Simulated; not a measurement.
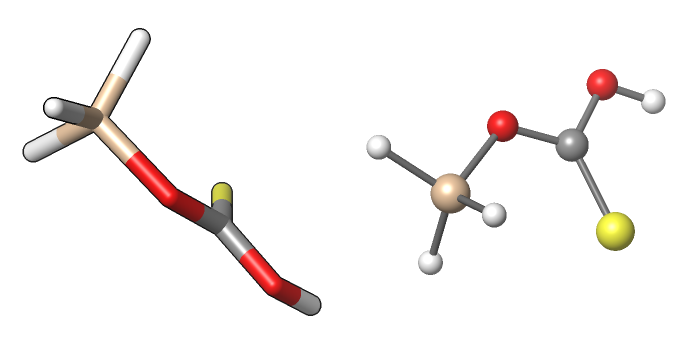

Both panels show the same species. Colours: oxygen red, carbon grey, sulfur yellow, silicon light orange, hydrogen white.

Computed geometry: PBE0-D4/def2-TZVP optimisation. No frequency run is at hand to confirm it as a minimum.

### Which formula does it have?

CH₄O₂SSi, 9 atoms: 1 carbon, 4 hydrogen, 2 oxygen, 1 sulfur and 1 silicon.

### How many sets of symmetry-equivalent atoms are there?

8: 1 O, 1 C, 1 S, 1 O, 1 Si, 1 H, 2 H, 1 H.

### Describe its rings.

It has no ring.

The PBE0-D4/def2-TZVP relaxation behind this (9 atoms in its input) took 32 s (wall time) on 4 threads of Arm Neoverse V1. The host was shared with other jobs. The program was a development build.
